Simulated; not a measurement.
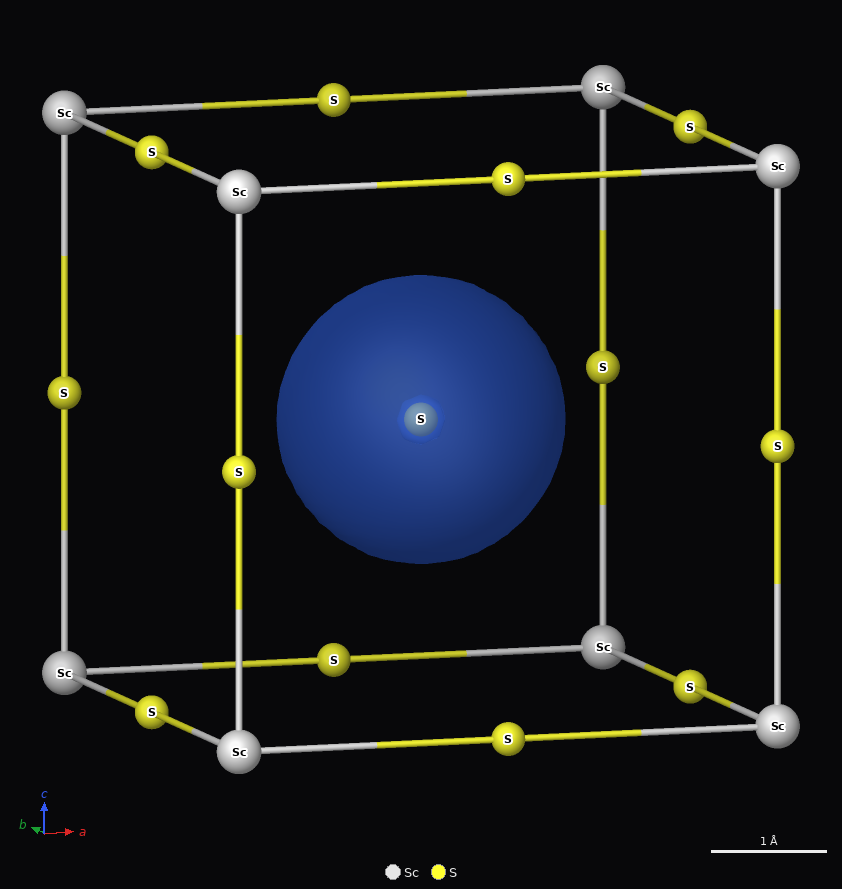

*ScS$_{4}$. Isosurfaces of the spin density at +0.05 (blue) and −0.05 e/Å³ (red), seen slightly off an axis. Sticks mark near contacts.*

Space group Pm-3m; a structure generated by program, which may or may not match a known phase; spin-polarised.

Level of theory: DFT PBE, scalar-relativistic, plane waves, PAW.

In a PAW calculation such maps are meaningful between the atoms, not at the nuclei.

```
Sc S
1.0
     4.92344    0.00000    0.00000
     0.00000    4.92344    0.00000
     0.00000    0.00000    4.92344
Sc S
1 4
Direct
  0.00000 0.00000 0.00000
  0.50000 0.00000 0.00000
  0.00000 0.50000 0.00000
  0.00000 0.00000 0.50000
  0.50000 0.50000 0.50000
```

> Describe the spin distribution.

The largest spin moments sit on S: +1.4 μB in one cell of 5 atoms: parallel main moments, as they must be, since the calculation's own cell holds one magnetic site. The cell of the calculation (5 atoms) carries 1.5 μB of net spin moment.

Timing: the PBE cell relaxation behind this (5 atoms in its input) took 47 s on one thread of AMD EPYC 7B13 (Zen 3), with a peak memory of 0.56 GiB. The host was shared with other jobs. The program was a development build.
